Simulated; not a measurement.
```
CELL_PARAMETERS angstrom
4.23088 -4.35970 3.77575
5.65136 5.10009 -4.43486
-4.92067 5.22911 5.24941
ATOMIC_POSITIONS crystal
Cd 0.22087 0.50288 0.26246
Cd 0.72416 0.71295 0.43979
Cd 0.02919 0.49663 0.50160
Au 0.83357 0.59298 0.71919
Au 0.44690 0.46444 0.06059
Au 0.48170 0.72668 0.66051
Pb 0.88013 0.04627 0.35775
Pb 0.40782 0.36017 0.68900
Pb 0.43143 0.94250 0.43477
Pb 0.95384 0.30235 0.78139
Pb 0.35192 0.74950 0.97551
Pb 0.21618 0.95816 0.70872
Pb 0.71436 0.24581 0.05400
Pb 0.89925 0.66866 0.09835
Pb 0.94634 0.97347 0.95030
Pb 0.50463 0.27493 0.32392
```

Space group P1; a generated structure, not necessarily the stable one; computed without spin polarisation.

Theory: DFT PBE, scalar-relativistic, plane waves, PAW.

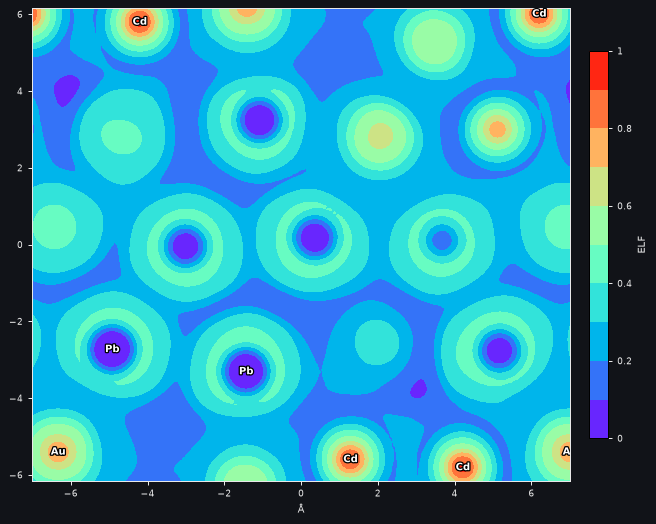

Cd3Pb10Au3. ELF on the (111) plane of the conventional cell.

Core electrons are frozen (PAW), and the valence fields are smoothed inside the atomic spheres.

Read the bonding off the picture.

Answer.
- Atoms in the plane: Cd, Au and Pb.
- Atoms just off the plane (Cd, 0.3 Å away, Au, 0.3 Å away and Pb, 0.3 Å away) can leave unmarked features too.
- Cd–Au (2.83 Å): the ELF is about 0.25 at the midpoint: no localised pair shows between them.
- Cd–Cd (2.94 Å): the ELF is about 0.25 at the midpoint; no localised pair shows between them.
- The features right at Cd and Au lie inside the PAW spheres, where the map follows smoothed inner orbitals and isn't to be read closely.

Metal or insulator at this level of theory?

Answer. It is metallic or semimetallic at this level of theory: no gap opens.

The PBE single point behind this (16 atoms in its input) needed 2 min on 4 threads of Intel Xeon 6975P-C (Granite Rapids), with a peak memory of 3.7 GiB. The command was `dft run input.yaml --threads 4 --pin off --max-ram 9216MiB --backend cpu --events-out ev --progress --plain --runs-dir out`. The host was shared, and the program was a development build.
